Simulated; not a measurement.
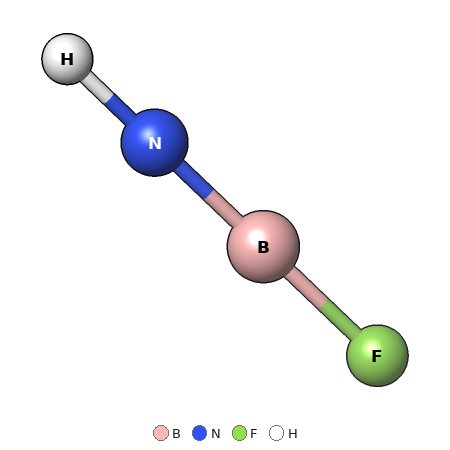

The geometry was computed by an optimisation with PBE0-D4/def2-TZVP. Properties computed with RKS PBE0-D4/def2-TZVP.

Q: What is the dipole moment?

A: 0.51 D.

Run time: the PBE0-D4/def2-TZVP relaxation behind this (4 atoms in its input) took 5.5 s of wall time on 4 threads of Arm Neoverse V1. The host was shared, and the program was a development build.
